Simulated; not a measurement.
# AlSiNH5ClO: molecular dynamics (part 1 of 4)

The run: molecular dynamics of AlSiNH5ClO. Method and program: RKS PBE0/STO-3G.

It belongs to a series of runs on one base structure; here: dynamics from the start. Figures and captions count atoms from 1; the log counts them from 0 in places.

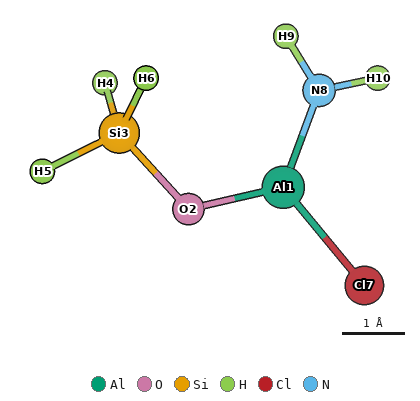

Fig. 1: The starting structure (ball-and-stick view, seen at a tilt; atoms are numbered from 1 in the order of the input). Sticks mark near contacts. Bond lengths as drawn: Al–Cl 2.08 Å, Al–N 1.72 Å, Al–O 1.67 Å, H–N 1.03 Å, H–Si 1.45 Å and O–Si 1.69 Å.

### Input
```yaml
crystal:
  periodic: [false, false, false]
  atoms:
    - { symbol: Al, position_ang: [-0.07119, -0.015872, 0.038655] }
    - { symbol: O, position_ang: [0.074368, -0.3465, 1.671982] }
    - { symbol: Si, position_ang: [-1.296609, -0.531137, 2.64101] }
    - { symbol: H, position_ang: [-2.1827, -1.567436, 2.144429] }
    - { symbol: H, position_ang: [-0.851542, -0.8947, 3.966867] }
    - { symbol: H, position_ang: [-2.066854, 0.695426, 2.724754] }
    - { symbol: Cl, position_ang: [1.684404, 0.262622, -1.034363] }
    - { symbol: "N", position_ang: [-1.550539, 0.115546, -0.822911] }
    - { symbol: H, position_ang: [-2.495381, -0.01307, -0.430689] }
    - { symbol: H, position_ang: [-1.621857, 0.31442, -1.831734] }
basis:
  gaussian: { orbitals: STO-3G }
hamiltonian:
  xc: pbe0
md:
  timestep: 0.5
  n_steps: 100
  ensemble: nve
  temperature: 300.0
  initial_velocities: maxwell_boltzmann
  seed: 520773
  masses: [{ species: H, mass: 2.014 }]
```

Hardware: 1 thread of Intel Xeon (Granite Rapids), 32 GiB of memory available, shared host.

Launched with:
```bash
dft run input.yaml --threads 1 --pin off --max-ram 2048MiB --backend cpu --events-out ev --progress --plain --runs-dir out
```

### Log
```
Engine: dft, x86_64-unknown-linux-gnu
Functional definition: PBE0
  parameter a = 0.25
  parameter kappa = 0.804
  parameter beta = 0.06672455060314922
  exchange = (1 - a)*pbe_x(kappa = kappa, mu = beta*pi^2/3) + a*exact_x
  correlation = pbe_c(beta = beta)
557 factors; integrals over basis functions are off by at most 2.0e-5 eV
mean field evaluation 1: about -30247.1624 eV, gradient 3.6e1 eV
mean field evaluation 2: about -30246.0236 eV, gradient 4.5e1 eV
mean field evaluation 4: about -30251.6097 eV, gradient 1.9e0 eV
mean field evaluation 8: about -30251.5993 eV, gradient 2.2e-2 eV
mean field -30251.59926604 eV, -1111.7257677565 hartree, gradient 1.5e-5 eV, S^2 0.000000; 0 other end points of the search recorded, 0 dependent functions left out
the calculation of the forces begins
reference -30251.59928452 eV, -1111.7257684355 hartree; 32, 32 occupied and 10, 10 virtual orbitals, 557 factors
md step     0: t =     0.00 fs  T =   300.0 K  F+E_penalty+E_count = -30251.59926604 eV  E_kin = 0.310224 eV  conserved = -30251.28904204 eV  (22 SCF iters)
these checks for a lower state are left out or cut short: starts, cluster_reference, orbital_swaps, neighbouring_geometries, increment
557 factors; integrals over basis functions are off by at most 2.0e-5 eV
mean field evaluation 16: about -30251.6160 eV, gradient 6.7e-4 eV
mean field -30251.59480633 eV, -1111.7256038652 hartree, gradient 8.0e-6 eV, S^2 0.000000; 0 other end points of the search recorded, 0 dependent functions left out
the calculation of the forces begins
reference -30251.59482479 eV, -1111.7256045436 hartree; 32, 32 occupied and 10, 10 virtual orbitals, 557 factors
md step     1: t =     0.50 fs  T =   295.7 K  F+E_penalty+E_count = -30251.59480633 eV  E_kin = 0.305801 eV  conserved = -30251.28900492 eV  (27 SCF iters)
[... from here on the SCF iterations and repeated set-up lines of each step are left out, up to the last step ...]
md step     2: t =     1.00 fs  T =   283.1 K  F+E_penalty+E_count = -30251.58157044 eV  E_kin = 0.292730 eV  conserved = -30251.28884037 eV  (27 SCF iters)
md step     3: t =     1.50 fs  T =   264.6 K  F+E_penalty+E_count = -30251.56223709 eV  E_kin = 0.273653 eV  conserved = -30251.28858369 eV  (26 SCF iters)
md step     4: t =     2.00 fs  T =   244.3 K  F+E_penalty+E_count = -30251.54088341 eV  E_kin = 0.252576 eV  conserved = -30251.28830766 eV  (20 SCF iters)
md step     5: t =     2.50 fs  T =   226.0 K  F+E_penalty+E_count = -30251.52184704 eV  E_kin = 0.233748 eV  conserved = -30251.28809894 eV  (20 SCF iters)
md step     6: t =     3.00 fs  T =   213.1 K  F+E_penalty+E_count = -30251.50839840 eV  E_kin = 0.220377 eV  conserved = -30251.28802118 eV  (20 SCF iters)
md step     7: t =     3.50 fs  T =   206.6 K  F+E_penalty+E_count = -30251.50176659 eV  E_kin = 0.213679 eV  conserved = -30251.28808712 eV  (20 SCF iters)
md step     8: t =     4.00 fs  T =   205.7 K  F+E_penalty+E_count = -30251.50094340 eV  E_kin = 0.212689 eV  conserved = -30251.28825466 eV  (21 SCF iters)
md step     9: t =     4.50 fs  T =   207.8 K  F+E_penalty+E_count = -30251.50331670 eV  E_kin = 0.214865 eV  conserved = -30251.28845121 eV  (21 SCF iters)
md step    10: t =     5.00 fs  T =   210.0 K  F+E_penalty+E_count = -30251.50577972 eV  E_kin = 0.217172 eV  conserved = -30251.28860781 eV  (21 SCF iters)
md step    11: t =     5.50 fs  T =   210.0 K  F+E_penalty+E_count = -30251.50580480 eV  E_kin = 0.217121 eV  conserved = -30251.28868360 eV  (20 SCF iters)
md step    12: t =     6.00 fs  T =   206.4 K  F+E_penalty+E_count = -30251.50210145 eV  E_kin = 0.213429 eV  conserved = -30251.28867216 eV  (20 SCF iters)
md step    13: t =     6.50 fs  T =   199.4 K  F+E_penalty+E_count = -30251.49474758 eV  E_kin = 0.206154 eV  conserved = -30251.28859329 eV  (20 SCF iters)
md step    14: t =     7.00 fs  T =   190.0 K  F+E_penalty+E_count = -30251.48490373 eV  E_kin = 0.196424 eV  conserved = -30251.28847945 eV  (20 SCF iters)
md step    15: t =     7.50 fs  T =   179.8 K  F+E_penalty+E_count = -30251.47431031 eV  E_kin = 0.185946 eV  conserved = -30251.28836460 eV  (20 SCF iters)
md step    16: t =     8.00 fs  T =   170.7 K  F+E_penalty+E_count = -30251.46474941 eV  E_kin = 0.176473 eV  conserved = -30251.28827658 eV  (20 SCF iters)
md step    17: t =     8.50 fs  T =   163.8 K  F+E_penalty+E_count = -30251.45759455 eV  E_kin = 0.169361 eV  conserved = -30251.28823366 eV  (19 SCF iters)
md step    18: t =     9.00 fs  T =   159.8 K  F+E_penalty+E_count = -30251.45351098 eV  E_kin = 0.165267 eV  conserved = -30251.28824351 eV  (20 SCF iters)
md step    19: t =     9.50 fs  T =   158.6 K  F+E_penalty+E_count = -30251.45232964 eV  E_kin = 0.164026 eV  conserved = -30251.28830320 eV  (20 SCF iters)
md step    20: t =    10.00 fs  T =   159.3 K  F+E_penalty+E_count = -30251.45309683 eV  E_kin = 0.164697 eV  conserved = -30251.28839969 eV  (22 SCF iters)
md step    21: t =    10.50 fs  T =   160.3 K  F+E_penalty+E_count = -30251.45429188 eV  E_kin = 0.165781 eV  conserved = -30251.28851049 eV  (19 SCF iters)
md step    22: t =    11.00 fs  T =   160.1 K  F+E_penalty+E_count = -30251.45419663 eV  E_kin = 0.165591 eV  conserved = -30251.28860540 eV  (20 SCF iters)
md step    23: t =    11.50 fs  T =   157.4 K  F+E_penalty+E_count = -30251.45138035 eV  E_kin = 0.162729 eV  conserved = -30251.28865127 eV  (20 SCF iters)
md step    24: t =    12.00 fs  T =   151.4 K  F+E_penalty+E_count = -30251.44521919 eV  E_kin = 0.156599 eV  conserved = -30251.28862062 eV  (20 SCF iters)
md step    25: t =    12.50 fs  T =   142.9 K  F+E_penalty+E_count = -30251.43630828 eV  E_kin = 0.147804 eV  conserved = -30251.28850431 eV  (20 SCF iters)
md step    26: t =    13.00 fs  T =   133.7 K  F+E_penalty+E_count = -30251.42657331 eV  E_kin = 0.138250 eV  conserved = -30251.28832380 eV  (20 SCF iters)
md step    27: t =    13.50 fs  T =   126.5 K  F+E_penalty+E_count = -30251.41890767 eV  E_kin = 0.130775 eV  conserved = -30251.28813223 eV  (20 SCF iters)
md step    28: t =    14.00 fs  T =   124.1 K  F+E_penalty+E_count = -30251.41631898 eV  E_kin = 0.128316 eV  conserved = -30251.28800316 eV  (21 SCF iters)
md step    29: t =    14.50 fs  T =   128.4 K  F+E_penalty+E_count = -30251.42080768 eV  E_kin = 0.132811 eV  conserved = -30251.28799690 eV  (20 SCF iters)
md step    30: t =    15.00 fs  T =   139.6 K  F+E_penalty+E_count = -30251.43245031 eV  E_kin = 0.144320 eV  conserved = -30251.28813073 eV  (20 SCF iters)
md step    31: t =    15.50 fs  T =   155.5 K  F+E_penalty+E_count = -30251.44914501 eV  E_kin = 0.160778 eV  conserved = -30251.28836660 eV  (20 SCF iters)
md step    32: t =    16.00 fs  T =   172.7 K  F+E_penalty+E_count = -30251.46719639 eV  E_kin = 0.178569 eV  conserved = -30251.28862778 eV  (20 SCF iters)
md step    33: t =    16.50 fs  T =   187.3 K  F+E_penalty+E_count = -30251.48249239 eV  E_kin = 0.193660 eV  conserved = -30251.28883282 eV  (20 SCF iters)
md step    34: t =    17.00 fs  T =   196.1 K  F+E_penalty+E_count = -30251.49176037 eV  E_kin = 0.202832 eV  conserved = -30251.28892796 eV  (21 SCF iters)
md step    35: t =    17.50 fs  T =   197.8 K  F+E_penalty+E_count = -30251.49341889 eV  E_kin = 0.204519 eV  conserved = -30251.28890039 eV  (26 SCF iters)
md step    36: t =    18.00 fs  T =   192.5 K  F+E_penalty+E_count = -30251.48780479 eV  E_kin = 0.199031 eV  conserved = -30251.28877346 eV  (19 SCF iters)
md step    37: t =    18.50 fs  T =   182.0 K  F+E_penalty+E_count = -30251.47683470 eV  E_kin = 0.188244 eV  conserved = -30251.28859110 eV  (20 SCF iters)
md step    38: t =    19.00 fs  T =   169.2 K  F+E_penalty+E_count = -30251.46333055 eV  E_kin = 0.174929 eV  conserved = -30251.28840131 eV  (20 SCF iters)
md step    39: t =    19.50 fs  T =   156.7 K  F+E_penalty+E_count = -30251.45026527 eV  E_kin = 0.162021 eV  conserved = -30251.28824384 eV  (20 SCF iters)
md step    40: t =    20.00 fs  T =   147.0 K  F+E_penalty+E_count = -30251.44012352 eV  E_kin = 0.151979 eV  conserved = -30251.28814473 eV  (20 SCF iters)
md step    41: t =    20.50 fs  T =   141.5 K  F+E_penalty+E_count = -30251.43447644 eV  E_kin = 0.146361 eV  conserved = -30251.28811523 eV  (20 SCF iters)
md step    42: t =    21.00 fs  T =   140.8 K  F+E_penalty+E_count = -30251.43379142 eV  E_kin = 0.145638 eV  conserved = -30251.28815294 eV  (23 SCF iters)
md step    43: t =    21.50 fs  T =   144.3 K  F+E_penalty+E_count = -30251.43745673 eV  E_kin = 0.149209 eV  conserved = -30251.28824790 eV  (20 SCF iters)
md step    44: t =    22.00 fs  T =   150.5 K  F+E_penalty+E_count = -30251.44397113 eV  E_kin = 0.155593 eV  conserved = -30251.28837852 eV  (20 SCF iters)
md step    45: t =    22.50 fs  T =   157.4 K  F+E_penalty+E_count = -30251.45128798 eV  E_kin = 0.162771 eV  conserved = -30251.28851651 eV  (21 SCF iters)
md step    46: t =    23.00 fs  T =   163.1 K  F+E_penalty+E_count = -30251.45727232 eV  E_kin = 0.168643 eV  conserved = -30251.28862899 eV  (21 SCF iters)
md step    47: t =    23.50 fs  T =   165.9 K  F+E_penalty+E_count = -30251.46022362 eV  E_kin = 0.171539 eV  conserved = -30251.28868433 eV  (21 SCF iters)
md step    48: t =    24.00 fs  T =   165.1 K  F+E_penalty+E_count = -30251.45935983 eV  E_kin = 0.170697 eV  conserved = -30251.28866285 eV  (21 SCF iters)
md step    49: t =    24.50 fs  T =   161.0 K  F+E_penalty+E_count = -30251.45510065 eV  E_kin = 0.166532 eV  conserved = -30251.28856832 eV  (21 SCF iters)
md step    50: t =    25.00 fs  T =   155.3 K  F+E_penalty+E_count = -30251.44898079 eV  E_kin = 0.160547 eV  conserved = -30251.28843374 eV  (21 SCF iters)
md step    51: t =    25.50 fs  T =   149.7 K  F+E_penalty+E_count = -30251.44311905 eV  E_kin = 0.154805 eV  conserved = -30251.28831408 eV  (21 SCF iters)
md step    52: t =    26.00 fs  T =   146.1 K  F+E_penalty+E_count = -30251.43937033 eV  E_kin = 0.151106 eV  conserved = -30251.28826403 eV  (21 SCF iters)
md step    53: t =    26.50 fs  T =   145.2 K  F+E_penalty+E_count = -30251.43850243 eV  E_kin = 0.150194 eV  conserved = -30251.28830815 eV  (21 SCF iters)
md step    54: t =    27.00 fs  T =   146.4 K  F+E_penalty+E_count = -30251.43981725 eV  E_kin = 0.151389 eV  conserved = -30251.28842868 eV  (21 SCF iters)
md step    55: t =    27.50 fs  T =   147.8 K  F+E_penalty+E_count = -30251.44143449 eV  E_kin = 0.152864 eV  conserved = -30251.28857068 eV  (21 SCF iters)
md step    56: t =    28.00 fs  T =   147.4 K  F+E_penalty+E_count = -30251.44112839 eV  E_kin = 0.152458 eV  conserved = -30251.28867034 eV  (21 SCF iters)
md step    57: t =    28.50 fs  T =   143.7 K  F+E_penalty+E_count = -30251.43730599 eV  E_kin = 0.148621 eV  conserved = -30251.28868449 eV  (21 SCF iters)
md step    58: t =    29.00 fs  T =   136.4 K  F+E_penalty+E_count = -30251.42968014 eV  E_kin = 0.141073 eV  conserved = -30251.28860682 eV  (21 SCF iters)
md step    59: t =    29.50 fs  T =   126.6 K  F+E_penalty+E_count = -30251.41938589 eV  E_kin = 0.130921 eV  conserved = -30251.28846507 eV  (21 SCF iters)
md step    60: t =    30.00 fs  T =   116.3 K  F+E_penalty+E_count = -30251.40857075 eV  E_kin = 0.120265 eV  conserved = -30251.28830570 eV  (21 SCF iters)
md step    61: t =    30.50 fs  T =   107.8 K  F+E_penalty+E_count = -30251.39968981 eV  E_kin = 0.111516 eV  conserved = -30251.28817336 eV  (20 SCF iters)
md step    62: t =    31.00 fs  T =   103.2 K  F+E_penalty+E_count = -30251.39480073 eV  E_kin = 0.106701 eV  conserved = -30251.28809935 eV  (21 SCF iters)
md step    63: t =    31.50 fs  T =   103.4 K  F+E_penalty+E_count = -30251.39506753 eV  E_kin = 0.106973 eV  conserved = -30251.28809474 eV  (21 SCF iters)
md step    64: t =    32.00 fs  T =   108.7 K  F+E_penalty+E_count = -30251.40056666 eV  E_kin = 0.112413 eV  conserved = -30251.28815411 eV  (20 SCF iters)
md step    65: t =    32.50 fs  T =   118.1 K  F+E_penalty+E_count = -30251.41035916 eV  E_kin = 0.122098 eV  conserved = -30251.28826138 eV  (23 SCF iters)
md step    66: t =    33.00 fs  T =   129.9 K  F+E_penalty+E_count = -30251.42273806 eV  E_kin = 0.134342 eV  conserved = -30251.28839603 eV  (20 SCF iters)
md step    67: t =    33.50 fs  T =   142.2 K  F+E_penalty+E_count = -30251.43555894 eV  E_kin = 0.147023 eV  conserved = -30251.28853623 eV  (20 SCF iters)
md step    68: t =    34.00 fs  T =   152.7 K  F+E_penalty+E_count = -30251.44659877 eV  E_kin = 0.157939 eV  conserved = -30251.28865966 eV  (20 SCF iters)
md step    69: t =    34.50 fs  T =   159.7 K  F+E_penalty+E_count = -30251.45392297 eV  E_kin = 0.165179 eV  conserved = -30251.28874394 eV  (20 SCF iters)
md step    70: t =    35.00 fs  T =   162.0 K  F+E_penalty+E_count = -30251.45624455 eV  E_kin = 0.167476 eV  conserved = -30251.28876878 eV  (18 SCF iters)
md step    71: t =    35.50 fs  T =   159.1 K  F+E_penalty+E_count = -30251.45323224 eV  E_kin = 0.164509 eV  conserved = -30251.28872346 eV  (20 SCF iters)
md step    72: t =    36.00 fs  T =   151.9 K  F+E_penalty+E_count = -30251.44567036 eV  E_kin = 0.157058 eV  conserved = -30251.28861227 eV  (20 SCF iters)
md step    73: t =    36.50 fs  T =   142.1 K  F+E_penalty+E_count = -30251.43536456 eV  E_kin = 0.146904 eV  conserved = -30251.28846100 eV  (20 SCF iters)
md step    74: t =    37.00 fs  T =   131.9 K  F+E_penalty+E_count = -30251.42472058 eV  E_kin = 0.136407 eV  conserved = -30251.28831375 eV  (20 SCF iters)
md step    75: t =    37.50 fs  T =   123.6 K  F+E_penalty+E_count = -30251.41605641 eV  E_kin = 0.127838 eV  conserved = -30251.28821807 eV  (20 SCF iters)
md step    76: t =    38.00 fs  T =   118.6 K  F+E_penalty+E_count = -30251.41087106 eV  E_kin = 0.122666 eV  conserved = -30251.28820500 eV  (20 SCF iters)
md step    77: t =    38.50 fs  T =   117.1 K  F+E_penalty+E_count = -30251.40937993 eV  E_kin = 0.121107 eV  conserved = -30251.28827284 eV  (20 SCF iters)
md step    78: t =    39.00 fs  T =   118.1 K  F+E_penalty+E_count = -30251.41055148 eV  E_kin = 0.122166 eV  conserved = -30251.28838544 eV  (20 SCF iters)
md step    79: t =    39.50 fs  T =   120.1 K  F+E_penalty+E_count = -30251.41265024 eV  E_kin = 0.124159 eV  conserved = -30251.28849158 eV  (20 SCF iters)
md step    80: t =    40.00 fs  T =   121.3 K  F+E_penalty+E_count = -30251.41402142 eV  E_kin = 0.125473 eV  conserved = -30251.28854838 eV  (20 SCF iters)
md step    81: t =    40.50 fs  T =   121.1 K  F+E_penalty+E_count = -30251.41374909 eV  E_kin = 0.125209 eV  conserved = -30251.28854036 eV  (19 SCF iters)
md step    82: t =    41.00 fs  T =   119.4 K  F+E_penalty+E_count = -30251.41190252 eV  E_kin = 0.123420 eV  conserved = -30251.28848282 eV  (20 SCF iters)
md step    83: t =    41.50 fs  T =   116.9 K  F+E_penalty+E_count = -30251.40931535 eV  E_kin = 0.120905 eV  conserved = -30251.28841024 eV  (20 SCF iters)
md step    84: t =    42.00 fs  T =   114.8 K  F+E_penalty+E_count = -30251.40706737 eV  E_kin = 0.118710 eV  conserved = -30251.28835769 eV  (20 SCF iters)
md step    85: t =    42.50 fs  T =   113.7 K  F+E_penalty+E_count = -30251.40594798 eV  E_kin = 0.117603 eV  conserved = -30251.28834533 eV  (20 SCF iters)
md step    86: t =    43.00 fs  T =   113.9 K  F+E_penalty+E_count = -30251.40613765 eV  E_kin = 0.117765 eV  conserved = -30251.28837270 eV  (21 SCF iters)
md step    87: t =    43.50 fs  T =   114.9 K  F+E_penalty+E_count = -30251.40719851 eV  E_kin = 0.118774 eV  conserved = -30251.28842460 eV  (21 SCF iters)
md step    88: t =    44.00 fs  T =   115.9 K  F+E_penalty+E_count = -30251.40830442 eV  E_kin = 0.119825 eV  conserved = -30251.28847949 eV  (23 SCF iters)
md step    89: t =    44.50 fs  T =   116.1 K  F+E_penalty+E_count = -30251.40856663 eV  E_kin = 0.120047 eV  conserved = -30251.28852008 eV  (21 SCF iters)
md step    90: t =    45.00 fs  T =   114.9 K  F+E_penalty+E_count = -30251.40731156 eV  E_kin = 0.118775 eV  conserved = -30251.28853668 eV  (20 SCF iters)
md step    91: t =    45.50 fs  T =   111.9 K  F+E_penalty+E_count = -30251.40424645 eV  E_kin = 0.115720 eV  conserved = -30251.28852659 eV  (21 SCF iters)
md step    92: t =    46.00 fs  T =   107.4 K  F+E_penalty+E_count = -30251.39951780 eV  E_kin = 0.111027 eV  conserved = -30251.28849073 eV  (21 SCF iters)
md step    93: t =    46.50 fs  T =   101.8 K  F+E_penalty+E_count = -30251.39370445 eV  E_kin = 0.105273 eV  conserved = -30251.28843159 eV  (21 SCF iters)
md step    94: t =    47.00 fs  T =    96.1 K  F+E_penalty+E_count = -30251.38777505 eV  E_kin = 0.099421 eV  conserved = -30251.28835360 eV  (21 SCF iters)
md step    95: t =    47.50 fs  T =    91.6 K  F+E_penalty+E_count = -30251.38300317 eV  E_kin = 0.094737 eV  conserved = -30251.28826646 eV  (21 SCF iters)
md step    96: t =    48.00 fs  T =    89.6 K  F+E_penalty+E_count = -30251.38079844 eV  E_kin = 0.092611 eV  conserved = -30251.28818747 eV  (20 SCF iters)
md step    97: t =    48.50 fs  T =    91.2 K  F+E_penalty+E_count = -30251.38242098 eV  E_kin = 0.094280 eV  conserved = -30251.28814079 eV  (20 SCF iters)
md step    98: t =    49.00 fs  T =    97.1 K  F+E_penalty+E_count = -30251.38860092 eV  E_kin = 0.100451 eV  conserved = -30251.28815031 eV  (20 SCF iters)
md step    99: t =    49.50 fs  T =   107.3 K  F+E_penalty+E_count = -30251.39917642 eV  E_kin = 0.110949 eV  conserved = -30251.28822778 eV  (20 SCF iters)
these checks for a lower state are left out or cut short: starts, cluster_reference, orbital_swaps, neighbouring_geometries, increment
557 factors; integrals over basis functions are off by at most 2.1e-5 eV
mean field -30251.41292787 eV, -1111.7189199551 hartree, gradient 2.0e-5 eV, S^2 0.000000; 0 other end points of the search recorded, 0 dependent functions left out
the calculation of the forces begins
reference -30251.41294615 eV, -1111.7189206267 hartree; 32, 32 occupied and 10, 10 virtual orbitals, 557 factors
557 factors; integrals over basis functions are off by at most 2.1e-5 eV
mean field -30251.41292787 eV, -1111.7189199551 hartree, gradient 2.0e-5 eV, S^2 0.000000; 1 other end points of the search recorded, 0 dependent functions left out
the calculation of the forces begins
reference -30251.41294615 eV, -1111.7189206267 hartree; 32, 32 occupied and 10, 10 virtual orbitals, 557 factors
md step   100: t =    50.00 fs  T =   120.5 K  F+E_penalty+E_count = -30251.41292787 eV  E_kin = 0.124565 eV  conserved = -30251.28836241 eV  (23 SCF iters)
```

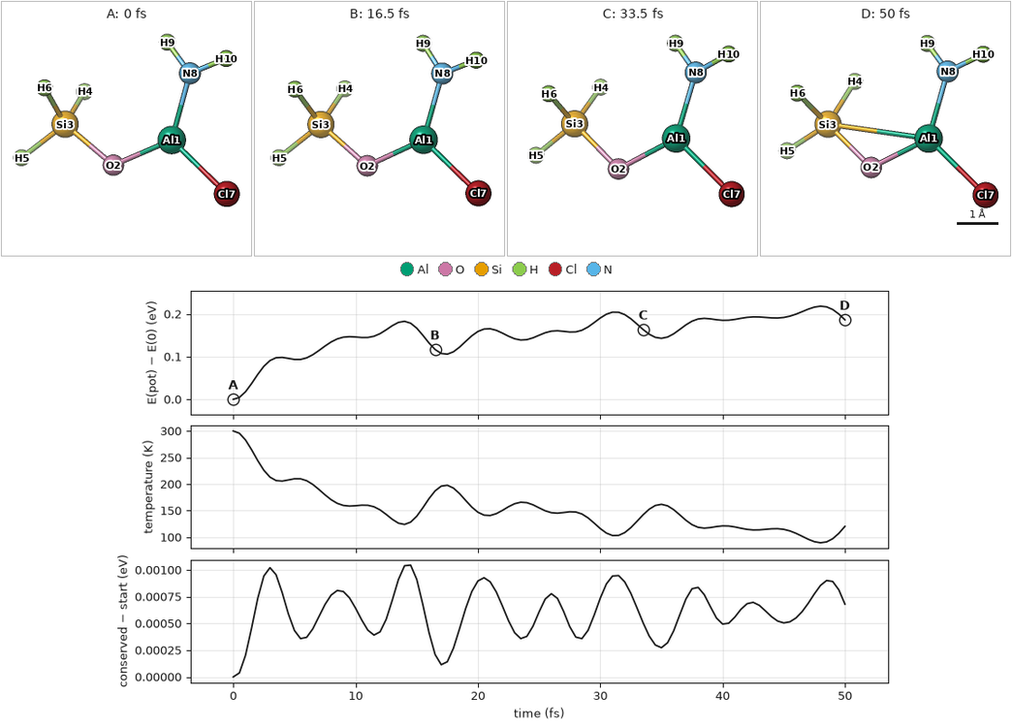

Fig. 2: Frames of the molecular dynamics (ball-and-stick, seen at a tilt) above the curves, on which the letters mark them. The trajectory kept here has 101 frames over 50 fs. The temperature starts at 300 K, ranges from 90 to 300 K and averages 124 K over the second half. The potential energy ends 0.186 eV above its first value. The conserved quantity stays within 0.001 eV. After an unweighted best fit of the last frame on the first, the root-mean-square displacement is 0.22 Å, and H4 has moved furthest (0.44 Å).

Time and hardware: the PBE0/STO-3G dynamics run behind this (10 atoms in its input) took 2.1 min of wall time on one thread of Intel Xeon 6975P-C (Granite Rapids). The machine was shared, so the time is rough. The program was a development build.
